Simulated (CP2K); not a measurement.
# Boron trichloride: bond lengths and angles

Boron trichloride (BCl₃), its geometry optimised with PBE in CP2K.

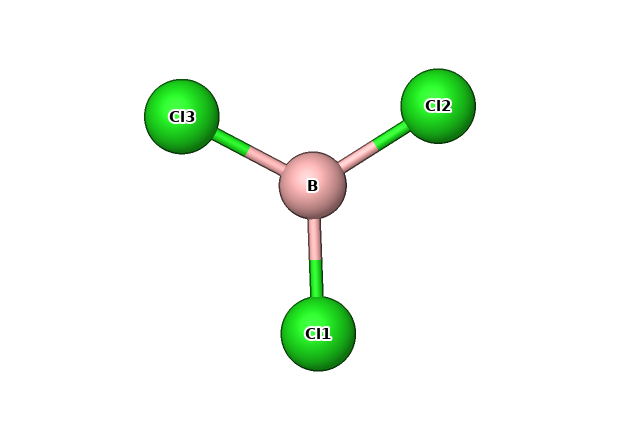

All atoms lie in one plane, to within 0.01 Å. All three bonds measure 1.747 Å.

```
 bond  length (Å)
Cl1–B       1.747
B–Cl2       1.747
B–Cl3       1.747
```

| angle | degrees |
| --- | --- |
| Cl1–B–Cl2 | 120.0 |
| Cl1–B–Cl3 | 120.0 |
| Cl2–B–Cl3 | 120.0 |

The run (CP2K, relaxation, PBE, BCl3, 4 atoms, basis TZV2P-MOLOPT) took 33 s on 2 threads of Arm Neoverse V1, shared host.
